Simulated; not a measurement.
## Cu: single-point calculation

System: Cu (P6₃/mmc, 2 atoms in the cell).
Method: DFT PBEsol, scalar-relativistic, plane waves, PAW, no spin polarisation.

The structure was built on a prototype by a generator; it need not be a known phase.

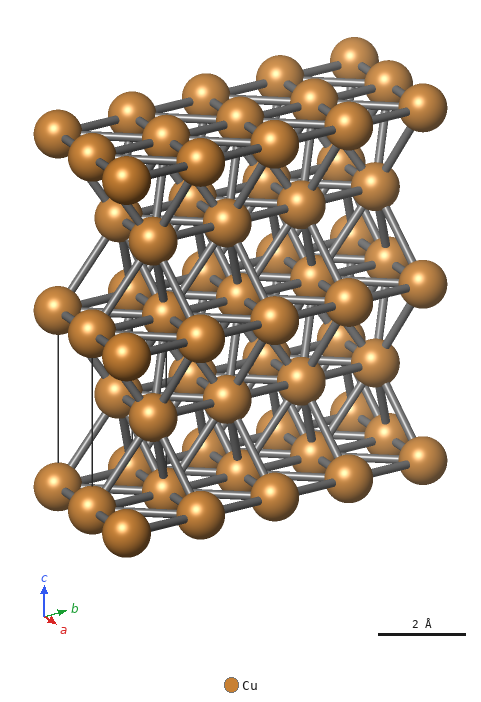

Figure 1. The structure (ball-and-stick view of the cell of the calculation, repeated 2 × 4 × 2, seen slightly off an axis). Near neighbours in the crystal (not all of them lie inside the picture): Cu has 12 Cu at 2.56 Å.

Key numbers

```tsv
quantity	value
outcome	converged
space group (tolerance 0.01 Å)	P6₃/mmc (194)
electrons treated	38
free energy	−13177.4976 eV
Fermi energy	16.437 eV
gap on the k-point mesh	none (metallic)
pressure	−6.40 GPa
largest force (length of the vector)	under 0.001 eV/Å
hardware	4 threads of Intel Xeon @ 2.50GHz (Skylake/Cascade Lake), 192 GiB of memory available, shared host
wall time	1.1 s (CPU time 2.7 s)
peak memory	0.37 GiB
```

Remarks

The cell is under a tension of 6.4 GPa at this level, so it is not at its equilibrium volume.

Input file
```yaml
crystal:
  lattice:
    - [2.556191, 0.0, 0.0]
    - [-1.278096, 2.213726, 0.0]
    - [0.0, 0.0, 4.174242]
  atoms:
    - { symbol: Cu, position: [0.0, 0.0, 0.0] }
    - { symbol: Cu, position: [0.33333333, 0.66666667, 0.5] }
basis:
  ecutwfc: 420
kpoints:
  mp_grid: { grid: [12, 12, 4] }
hamiltonian:
  xc: pbesol
scf:
  occupations: { method: gaussian, width: 0.1 }
output:
  forces: true
  stress: true
  eigenvalues: true
```

Launch command:
```bash
dft run input.yaml --threads 4 --pin off --max-ram 12288MiB --backend cpu --events-out ev --progress --plain --runs-dir out
```

Output
```
Engine: dft, x86_64-unknown-linux-gnu
Pseudopotentials: kind: paw
Pseudopotential: Cu, paw, valence charge 19, recommended cutoff 420 eV (normal), Cu.paw
Functional definition: PBEsol
  exchange = pbesol_x
  correlation = pbesol_c
Crystal: 2 atoms, lattice volume = 23.621 Å³
Basis set: ecut = 420 eV, 463 PW (Γ), exchange–correlation on 36×36×60 points (8 copies of the dense FFT grid, shifted against one another)
Bands: 23, of which v1, the nominal top of the filled ones, is band 19 counted from 1 (18 counted from 0)
Symmetry: 24 space group operations
Space group: P63/mmc (ITA 194), of the structure as read, at distance tolerance 2.9e-5 Å
k-points: 57 of 576
Non-local potential: Cu, projectors of the file, l = 0: 3, l = 1: 2, l = 2: 3, l = 3: 1
PAW form: soft (Blöchl's): semilocal exchange-correlation on the pseudo side does not see the compensation charge
PAW frozen core: Cu, regenerated for the run's functional, and the local potential with it (the file was generated under x = pbe(κ = 0.804, μ = 0.2195149727645171), c = pbe(β = 0.06672455060314922))
PAW one-centre angular grid: Cu, 590 points (default); XC on 64 Gauss nodes
Initial density: superposition of atomic densities (neutral atoms: chi_scale 0, normalization atom), corrected by the library's trained network
Initial wavefunctions: pseudopotential atomic-orbital guess
Functional: x = pbesol(κ = 0.804, μ = 0.12345679012345678), c = pbesol(β = 0.046)
SCF iter   1: F=—  HF=-13177.512472 eV  |F-HF|=—  |Δ(HF+E_count)|=         —  Δρ=2.33e-2  dr2=6.76e-2  ethr=1.77e-3  ⟨swp⟩=4.8  Hψ=4801  notcnv=0
preconditioner: auto → none  [metal: Δε(μ)=0.075 eV  Ē_g=10.703 eV  σ=0.100 eV  W_gap=0.39  n_scr=8 (ndim 8)  ℏωp=35.8 eV  f_vac=0.000  D(μ)=1.59/eV (n_scr^D=22)  sad-step TF]
SCF iter   2: F=—  HF=-13177.498658 eV  |F-HF|=—  |Δ(HF+E_count)|=   1.38e-2  Δρ=5.88e-3  dr2=4.87e-3  ethr=1.78e-4  ⟨swp⟩=2.5  Hψ=2430  notcnv=0  defer=12
SCF iter   3: F=—  HF=-13177.497705 eV  |F-HF|=—  |Δ(HF+E_count)|=   9.53e-4  Δρ=1.50e-3  dr2=3.20e-4  ethr=1.28e-5  ⟨swp⟩=1.1  Hψ=1305  notcnv=0  defer=12
SCF iter   4: F=—  HF=-13177.497590 eV  |F-HF|=—  |Δ(HF+E_count)|=   1.14e-4  Δρ=8.58e-5  dr2=5.83e-7  ethr=8.42e-7  ⟨swp⟩=2.4  Hψ=1891  notcnv=0  defer=12
SCF iter   5: F=—  HF=-13177.497592 eV  |F-HF|=—  |Δ(HF+E_count)|=   1.40e-6  Δρ=9.52e-6  dr2=4.28e-9  ethr=1.53e-9  ⟨swp⟩=2.0  Hψ=2003  notcnv=0  defer=12
SCF iter   6: F=-13177.497592 eV  HF=-13177.497592 eV  |F-HF|=5.46e-12  |Δ(HF+E_count)|=   1.29e-8  Δρ=2.91e-7  dr2=7.99e-12  ethr=1.13e-11  ⟨swp⟩=2.5  Hψ=4466  notcnv=0
SCF 1 converged in 6 iterations: F = -13177.497592 eV  dr2 = 7.99e-12
  greatest PAW one-centre occupation: 1.000 electrons in one spin orbital (limit 2), on the Cu atom at site 1 (counted from 0), in its partial waves of l = 0
SCF converged after 6 iterations
Free energy (F): -13177.497592 eV
Harris-Foulkes:  -13177.497592 eV  (|F-HF|=5.46e-12)
Internal energy: -13177.488560 eV  (E = F + TS)
E sigma→0 (E₀):  -13177.493076 eV
Entropy (-TS):   -0.009032 eV (-4.516 meV/atom)
Fermi energy:    16.437446 eV
--- Per-component energies (eV) ---
  E_band       = -722.705525
  E_kinetic    = 600.040650
  E_local      = -8098.989709  (includes V_loc(G=0)·N_el)
  E_nonlocal   = 782.856586
  E_hartree    = 3561.280450
  E_xc         = -177.977250
  E_vxc        = -230.678000  (∫ρ·V_xc dr)
  E_paw        = -3252.465351  (= ΣΔE_a)
  E_vpaw       = -898.496643  (= ΣTr[D̂ρ^β])
  E_aug_tail   = 0.000440  (compensation charges beyond the density's cutoff)
  E_ewald      = -6592.646779
  E_core_change = 0.412404  (= ΣΔE_core)
  E_smearing   = -0.009032  (= −TS)
  E_closure    = -0.000000  (closes the sum)
  Σ components = -13177.497592   (vs F -13177.497592, Δ=0.00e0)
--- Forces (eV/Å), atoms counted from 1 ---
  atom   1  Cu     0.00000000    -0.00000000     0.00000000
  atom   2  Cu    -0.00000000     0.00000000     0.00000000
  max |Σ_I F_I| component: 1.16e-18 eV/Å
--- Stress (GPa, compression-positive) ---
       -6.331629       0.000000       0.000000
        0.000000      -6.331629       0.000000
        0.000000       0.000000      -6.547334
  P = ⅓ Tr σ = -6.4035 GPa (-64.035 kbar)
--- Band table (eV; the first three rows and the last of 57) ---
  k-point 0: bands = ["-95.6806", "-95.6667", "-53.2540", "-53.1580", "-53.1580", "-53.1453", "-53.1416", "-53.1416", "7.1363", "11.4663", "13.5616", "13.6295", "13.6295", "13.8402", "13.8402", "14.1270", "14.1270", "14.8851", "14.8851", "15.4980", "20.3093", "37.9146", "38.1447"]
  k-point 1: bands = ["-95.6786", "-95.6688", "-53.2382", "-53.1613", "-53.1556", "-53.1556", "-53.1440", "-53.1440", "7.7004", "10.9992", "13.4589", "13.5634", "13.5634", "13.7415", "13.7415", "13.9413", "14.3377", "14.3377", "14.8452", "14.8452", "23.4269", "35.3206", "38.0315"]
  k-point 2: bands = ["-95.6737", "-95.6737", "-53.1999", "-53.1999", "-53.1498", "-53.1498", "-53.1498", "-53.1498", "9.2631", "9.2631", "13.3161", "13.3161", "13.5879", "13.5879", "13.5879", "13.5879", "14.6590", "14.6590", "14.6590", "14.6590", "28.9649", "28.9649", "38.6002"]
  k-point 56: bands = ["-95.6633", "-95.6633", "-53.2304", "-53.2304", "-53.2078", "-53.2078", "-53.1663", "-53.1663", "12.6655", "12.6655", "12.7774", "12.7774", "13.2992", "13.2992", "14.1260", "14.1260", "14.9095", "14.9095", "20.5812", "20.5812", "22.0833", "22.0833", "23.3982"]
```
